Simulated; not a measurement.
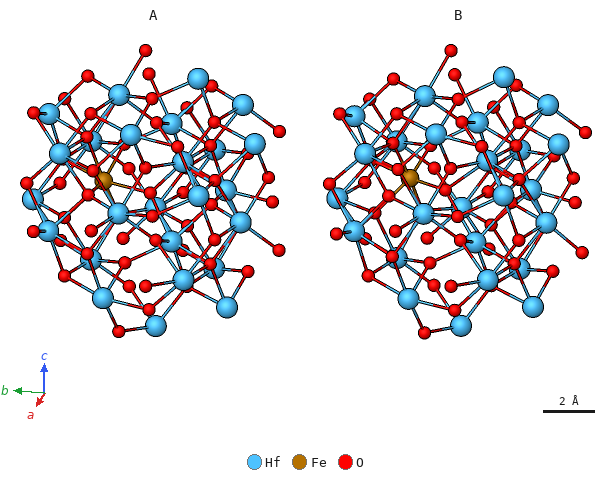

Two geometries of a defect cell of composition Hf31FeO64 (cell charge +1), drawn at one scale. One is the start of a relaxation, the other its converged end. Style: ball-and-stick. Shown: the atoms within 5.8 Å of the atom that moves most (axes of the cell of the calculation (origin shifted)), from a free direction.

Level of theory: DFT, PBEsol, PAW, plane waves. (plane-wave cutoff 420 eV; k-point mesh 1 × 1 × 1; mesh shifted by (0.25, 0.25, 0.25); collinear spin; atoms relaxed in a fixed cell; force threshold 0.03 eV/Å; at most 80 steps)

**Which one is relaxed?**

Structure B is the relaxed one. After 7 geometry steps the energy has fallen by 2.384 eV per cell of the calculation. The largest force component goes from 1.4 to 0.027 eV/Å. The atom that moves furthest is an O atom (0.42 Å along [1 3 1]). By element the largest moves are O 0.42 Å, Fe 0.31 Å, Hf 0.09 Å. The lattice vectors keep their values. Some distances before and after: Fe–O 2.281 → 2.925 Å, Fe–O 2.140 → 1.823 Å, Fe–O 2.062 → 1.765 Å, Hf–O 2.118 → 2.410 Å. Among the angles between lasting bonds that change: Hf–O–Fe 107.9° → 126.9°, O–Fe–O 133.3° → 150.8°, Hf–O–Fe 108.1° → 124.7°.

Limits of the set-up: the cell is charged, on a uniform background, and energies carry no finite-size correction.

Cost: the PBEsol relaxation behind this (96 atoms in its input) needed 12 s of wall time on one NVIDIA GB200 GPU, with 8 threads of Arm Neoverse V2. The command was `dft run in.yaml --threads 8 --pin off --max-ram 118750MiB --runs-dir r --events-out ev --progress --plain --backend cuda --devices 0, --max-vram 170GiB`. The host was shared with other jobs. The program was a development build.
